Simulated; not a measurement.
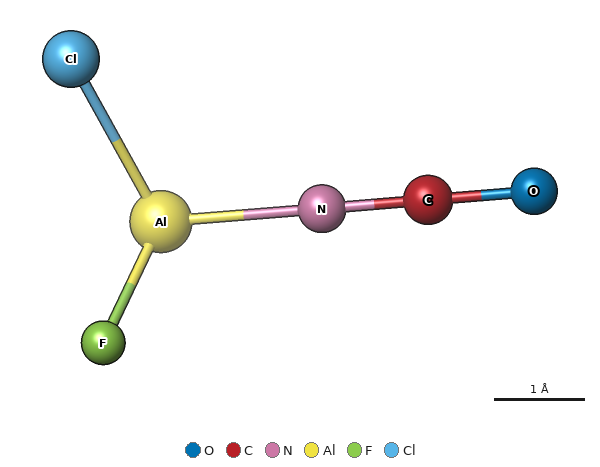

*The input geometry (ball-and-stick view, seen on its broad side). Sticks mark near contacts.*

Bond lengths as drawn: Al–Cl 2.20 Å, Al–F 1.70 Å, Al–N 1.87 Å, C–N 1.19 Å and C–O 1.19 Å.

## Single-point calculation, with input and output: CAlClFNO (charge −1)

- system: CAlClFNO, charge −1, multiplicity 2
- method: r2SCAN/def2-SVP, UKS

The geometry was optimised with wB97X-V/def2-SVP.

### Input
```yaml
basis:
  gaussian:
    orbitals: def2-SVP
crystal:
  periodic: [false, false, false]
  atoms:
    - {symbol: O, position_ang: [-1.819938, -0.310193, 2.292860]}
    - {symbol: C, position_ang: [-1.045012, -0.228255, 1.392213]}
    - {symbol: "N", position_ang: [-0.277527, -0.148753, 0.484988]}
    - {symbol: Al, position_ang: [1.185029, -0.017791, -0.676666]}
    - {symbol: F, position_ang: [1.024389, -1.270772, -1.821487]}
    - {symbol: Cl, position_ang: [0.975158, 1.911765, -1.718208]}
magnetization:
  spin_polarized: true
  initial_magnetization: 1
hamiltonian:
  xc: r2scan
total_charge: -1
```

Launched with:
```bash
dft run input.yaml --threads 1 --pin off --max-ram 3480MiB --events-out events.jsonl --progress --plain --runs-dir runs
```

### The program's output
```
Functional definition: r2SCAN
  name "r2SCAN"
  parameter k0 = 0.174
  parameter k1 = 0.065
  parameter a1 = 4.9479
  exchange = r2scan_x(k0 = k0, k1 = k1, a1 = a1)
  correlation = r2scan_c
1009 factors; their error is unknown
mean field evaluation 1: about -26397.5295 eV, gradient 2.8e1 eV
mean field evaluation 2: about -26389.9429 eV, gradient 5.0e1 eV
mean field evaluation 4: about -26400.4373 eV, gradient 4.3e0 eV
mean field evaluation 8: about -26400.5095 eV, gradient 1.1e-1 eV
mean field evaluation 16: about -26400.4543 eV, gradient 1.3e-4 eV
mean field -26400.45427539 eV, -970.1987997499 hartree, gradient 3.9e-5 eV, S^2 0.751317; 0 other end points of the search recorded, 0 dependent functions left out
reference -26400.45428917 eV, -970.1988002562 hartree; 31, 30 occupied and 61, 62 virtual orbitals, 1009 factors
Total energy: -26400.45428917 eV, -970.1988002562 hartree
```

### Summary

- outcome: converged
- total energy: −970.198800 hartree
- basis functions: 92
- ⟨S²⟩: 0.751
- SCF solution under orbital rotations: stable
- hardware: 1 thread of Arm Neoverse V1, 24 GiB of memory available, shared host
- wall time: 9.9 s
- peak memory: 0.2 GiB
